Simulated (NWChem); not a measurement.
C2H4ClSi: energy and gradient calculation

System: C2H4ClSi, multiplicity 2, SMILES C=C[SiH]Cl.
Method: M06-2X/def2-SVP, UKS (NWChem 7.3.0).

The geometry comes from this level: PBE0-D4/def2-TZVP.

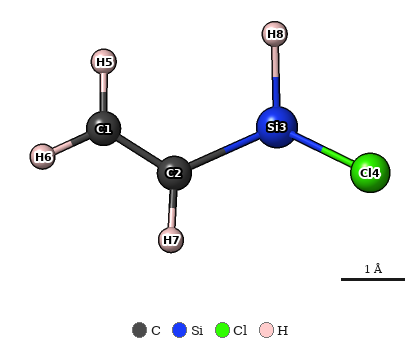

*The structure as given in the input (ball-and-stick view, seen at an oblique angle; atoms are numbered from 1 in the order of the input).*

Bond lengths as drawn: Cl–Si 2.06 Å, C–C 1.33 Å, C–H 1.09 Å, C–Si 1.84 Å and H–Si 1.49 Å.

**Results in brief**

| quantity | value |
| --- | --- |
| outcome | converged |
| total energy | −827.921727 hartree |
| basis functions | 84 |
| largest force | 0.364 eV/Å |
| ⟨S²⟩ | 0.755 |
| dipole moment | 1.95 D |
| hardware | 1 thread of Intel Xeon (Granite Rapids), 32 GiB of memory available, shared host |
| wall time | 75 s |
| peak memory | 0.14 GiB |

**The input**
```python
from ase import Atoms
from ase.calculators.nwchem import NWChem

system = Atoms(['C', 'C', 'Si', 'Cl', 'H', 'H', 'H', 'H'], positions=[
    [0.647000, 1.027000, -0.659700],
    [0.628500, -0.066700, 0.105400],
    [-0.903600, -0.642600, 0.947100],
    [-1.031600, -2.697900, 0.941300],
    [-0.256900, 1.588200, -0.880600],
    [1.563900, 1.404900, -1.102500],
    [1.561300, -0.591000, 0.301600],
    [-2.116300, -0.079100, 0.291500],
])

calc = NWChem(
    label='a',
    theory='dft',
    memory='2200 mb',
    basis='def2-SVP',
    basispar='spherical bse',
    dft={'xc': 'm06-2x', 'mult': '2', 'grid': 'xfine', 'convergence': 'energy 1e-08', 'iterations': '100', 'mulliken': None},
)
system.calc = calc

forces = system.get_forces()
e = system.get_potential_energy()
print(f"E = {e:.6f} eV")
print("forces (eV/A):")
for s, f in zip(system.symbols, forces):
    print(f"{s:2s} {f[0]:10.5f} {f[1]:10.5f} {f[2]:10.5f}")
```

**File a.nwi**
```
title "a"

permanent_dir a

scratch_dir a

start a

geometry units angstrom nocenter noautosym noautoz
  C  6.4700000000000002e-01 1.0269999999999999e+00 -6.5969999999999995e-01
  C  6.2849999999999995e-01 -6.6699999999999995e-02 1.0539999999999999e-01
  Si -9.0359999999999996e-01 -6.4259999999999995e-01 9.4710000000000005e-01
  Cl -1.0316000000000001e+00 -2.6979000000000002e+00 9.4130000000000003e-01
  H  -2.5690000000000002e-01 1.5882000000000001e+00 -8.8060000000000005e-01
  H  1.5639000000000001e+00 1.4049000000000000e+00 -1.1025000000000000e+00
  H  1.5612999999999999e+00 -5.9099999999999997e-01 3.0159999999999998e-01
  H  -2.1162999999999998e+00 -7.9100000000000004e-02 2.9149999999999998e-01
end

memory 2200 mb

basis spherical bse noprint
   * library def2-SVP
end

dft
  xc m06-2x
  mult 2
  grid xfine
  convergence energy 1e-08
  iterations 100
  mulliken
end

task dft gradient
```

Command:
```bash
export ASE_NWCHEM_COMMAND="nwchem PREFIX.nwi > PREFIX.nwo"
python run.py
```

**Output**
```
E = -22528.897725 eV
forces (eV/A):
C     0.02638    0.02350   -0.03265
C    -0.04031   -0.04659    0.02854
Si   -0.24472    0.22708    0.14604
Cl   -0.00648   -0.32200   -0.00617
H    -0.25860    0.14923   -0.05934
H     0.24456    0.09112   -0.10701
H     0.24497   -0.13215    0.03486
H     0.03420    0.00982   -0.00432
```

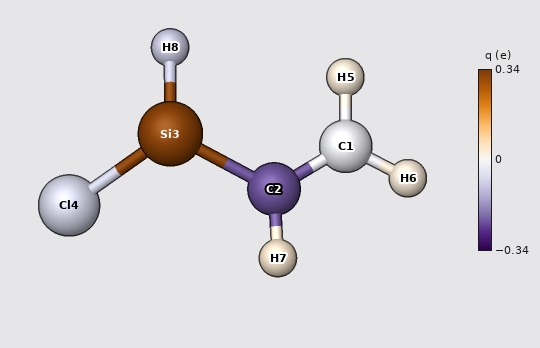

*Löwdin charges, as the colour of each atom (ball-and-stick view, seen on its broad side; atoms are numbered from 1 in the order of the input).*

By element: C −0.23 to −0.02, Si +0.32, Cl −0.07 and H −0.09 to +0.04 e.
